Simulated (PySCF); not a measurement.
```xyz
14

B     2.1933    0.0674    0.8297
N     0.8617    0.0260    0.3170
B     0.2012   -1.2498    0.0962
N    -1.1266   -1.2534   -0.4075
B    -1.8493   -0.0583   -0.7029
N    -1.1751    1.1796   -0.4772
B     0.1520    1.2595    0.0222
H     2.7278    1.1361    1.0116
H     2.7720   -0.9655    1.0740
H     0.7716   -2.2855    0.3380
H    -1.5813   -2.1452   -0.5555
H    -2.9810   -0.0936   -1.1243
H    -1.6638    2.0422   -0.6792
H     0.6808    2.3297    0.1995
```

Geometry: PBE0-D3(BJ)/def2-SVP.

Theory: PBE0/pcSseg-1, SCF density, gas phase, non-relativistic in PySCF 2.14.0.

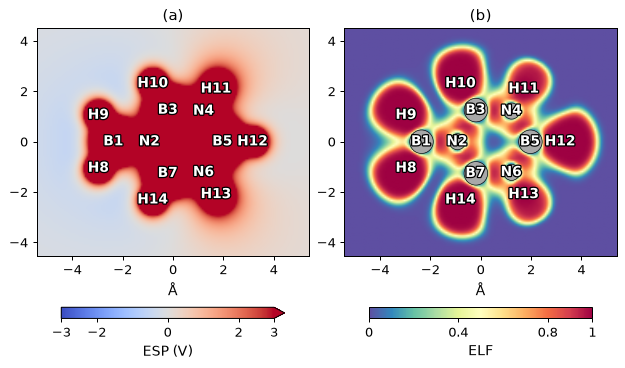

B$_{4}$H$_{7}$N$_{3}$. (a) molecular electrostatic potential; (b) ELF on the molecular plane. Grey discs cover the atomic cores in the ELF map.

### Describe what can be read from this map.

The section cuts through B, N and H sites. B–N (1.42 Å): the ELF peaks at about 0.95 between the atoms, as expected for a short, strongly polar bond. N–H (1.01 Å): the ELF climbs to about 1 towards the hydrogen, as it does in any bond to H: a covalent bond by its length. B–H (1.21 Å): the ELF climbs to about 1 towards the hydrogen: a covalent bond by its length. Outside the dense part of the molecule the potential is most negative (−0.5 V) near H8 and H9.

Timing: the PBE0/pcSseg-1 NMR shielding run behind this (14 atoms in its input) took 19 s (wall time) on one thread of Arm Neoverse V1, with a peak memory of 0.89 GiB. The host was shared with other jobs, which can slow a run.
